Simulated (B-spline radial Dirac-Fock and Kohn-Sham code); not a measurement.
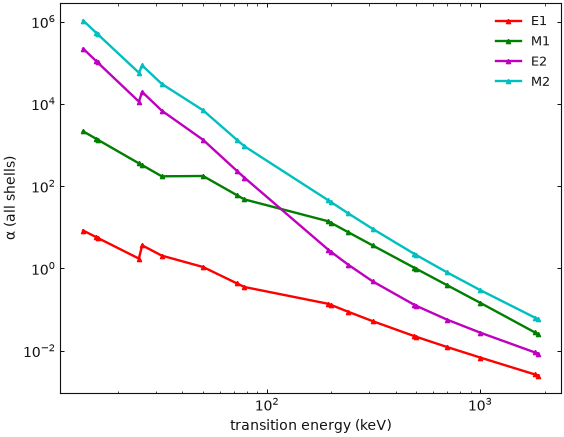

Figure. Total internal conversion coefficients against transition energy, at the marked points and joined by straight lines (also across edges). The total sums all shells and leaves out internal pair formation. Species: bohrium (Z = 107). Computed with a B-spline radial atomic code: a Dirac–Hartree–Slater potential of the neutral atom, no hole, surface-current nucleus.

E1 goes from 8.29 at 13.7 keV to 0.00248 at 1870 keV; M1 goes from 2140 at 13.7 keV to 0.0249 at 1870 keV; E2 goes from 218000 at 13.7 keV to 0.00843 at 1870 keV; M2 goes from 1.06 × 10⁶ at 13.7 keV to 0.0576 at 1870 keV.
